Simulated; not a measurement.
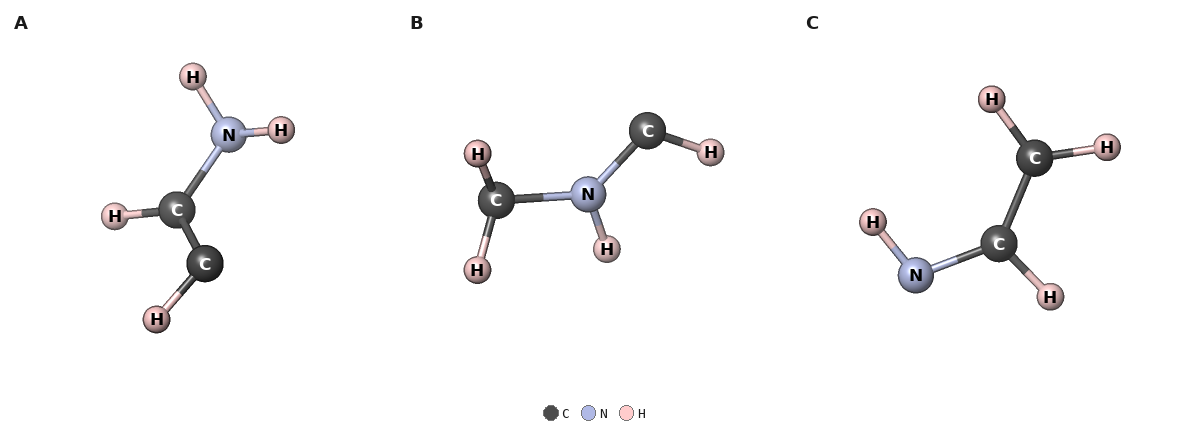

3 stationary structures of one formula. State: charge −1, singlet. Geometries: PBE-D4/def2-SVPD. Electronic energies: PBE-D4/def2-SVPD, without zero-point energy. No frequency run is at hand to confirm each as a minimum. Each is one conformer, not always the lowest.

### Rank them by energy, lowest first.

C is lowest (Cs); A lies 1.397 eV above it (C1), B lies 2.470 eV above it (C1).

Cost: 3 timed runs behind this (inputs of 7 atoms) needed 7.5 to 11 s of wall time each, on 2 threads of Arm Neoverse V2. The hosts were shared, so the times are rough. The program was a development build.
